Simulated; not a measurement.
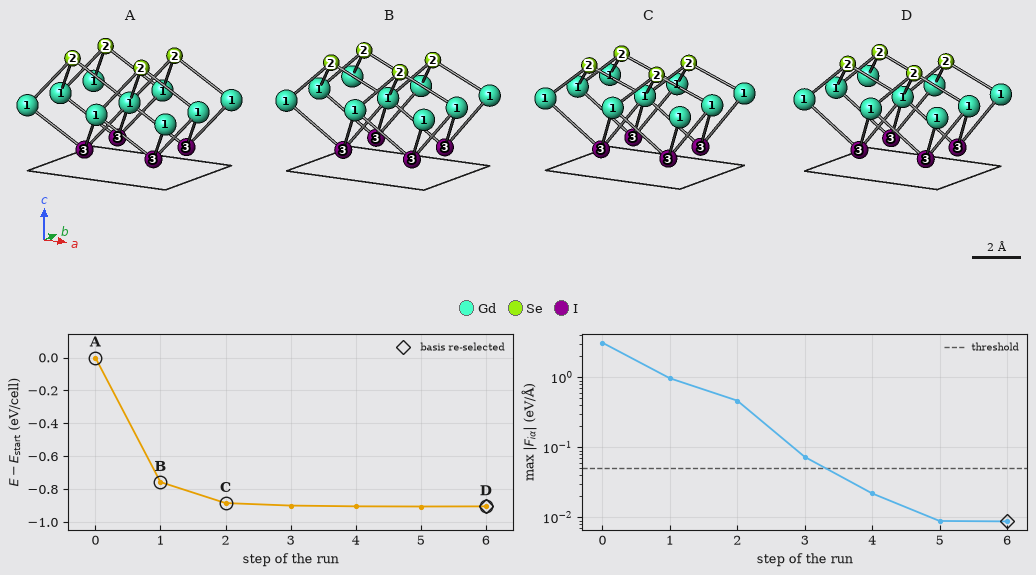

Frames of a relaxation of a slab of composition GdSeI (coarse preliminary run), marked on the history of the run. A ball-and-stick model of the 2 × 2 repeat of the cell, outlined in the plane, without the vacuum, seen slightly off an axis.

Method: DFT PBE+D3(BJ), scalar-relativistic, plane waves, PAW.

The input:
```yaml
crystal:
  lattice:
    - [4.41264512, 0.0, 0.0]
    - [-2.20632256, 3.8214627718, 0.0]
    - [0.0, 0.0, 32.0]
  atoms:
    - { symbol: Gd, position: [0.0, 0.0, 0.5], spin: 7.61 }
    - { symbol: Se, position: [0.3333333333, 0.6666666667, 0.5561466091] }
    - { symbol: I, position: [0.6666666667, 0.3333333333, 0.4438533909] }
  periodic: [true, true, false]
basis:
  ecutwfc: 420
kpoints:
  mp_grid: { grid: [6, 6, 1] }
hamiltonian:
  xc: pbe
  dispersion: d3bj
scf:
  occupations: { method: gaussian, width: 0.1 }
  lower_state_search: "off"
output:
  forces: true
  stress: true
  eigenvalues: true
  populations: true
magnetization:
  spin_polarized: true
relax:
  adjacent_minimum: "off"
  f_tol: 0.05
  max_steps: 80
  cell: { stress_2d_tol: 0.02 }
```

Command:
```bash
dft run input.yaml --threads 4 --pin off --max-ram 10240MiB --backend cpu --events-out ev --progress --plain --runs-dir out
```

Describe the path.

Answer. After 5 accepted moves (6 points after the start) the energy has fallen by 0.904 eV per cell of the calculation. Largest force component: 3.1 eV/Å at the start, 0.0088 eV/Å at the end. At 1 point the geometry stayed and the basis and grid were re-selected for the new cell (energy shift of 0.8 meV per cell of the calculation at most each time). The atom that moves furthest relative to the cell and the layer's centre is Gd1 (0.25 Å along the normal (+c)). Largest moves by element: Gd 0.25 Å, Se 0.23 Å, I 0.02 Å. In the plane the drawn cell goes a 8.825 → 8.497 Å (−3.7 %), b 8.825 → 8.497 Å (−3.7 %). Near-neighbour distances that change, for instance: Gd1–Se2 3.117 → 2.782 Å, Gd1–I3 3.117 → 3.204 Å. Among the angles between lasting bonds that change: Se2–Gd1–I3 180.0° → 168.1°, Gd1–Se2–Gd1 90.1° → 99.5°, Se2–Gd1–Se2 90.1° → 99.5°. The run took 73 s on 4 threads of Arm Neoverse V1, with other jobs on the host, peak memory 1 GiB. From step 0 to 1: Gd1 moves most (0.20 Å), energy −0.756 eV per cell of the calculation. From step 1 to 2: Se2 moves most (0.12 Å), energy −0.128 eV per cell of the calculation. From step 2 to 6: Se2 moves most (0.07 Å), energy −20.1 meV per cell of the calculation.

```json
{"step": "0", "E − E(0), meV/atom": "0.00", "largest force component, eV/Å": "3.1245", "note": ""}
{"step": "1", "E − E(0), meV/atom": "-252.13", "largest force component, eV/Å": "0.9705", "note": ""}
{"step": "2", "E − E(0), meV/atom": "-294.65", "largest force component, eV/Å": "0.4650", "note": ""}
{"step": "3", "E − E(0), meV/atom": "-299.74", "largest force component, eV/Å": "0.0732", "note": ""}
{"step": "4", "E − E(0), meV/atom": "-301.27", "largest force component, eV/Å": "0.0220", "note": ""}
{"step": "5", "E − E(0), meV/atom": "-301.62", "largest force component, eV/Å": "0.0089", "note": ""}
{"step": "6", "E − E(0), meV/atom": "-301.35", "largest force component, eV/Å": "0.0088", "note": "same geometry, new basis"}
```
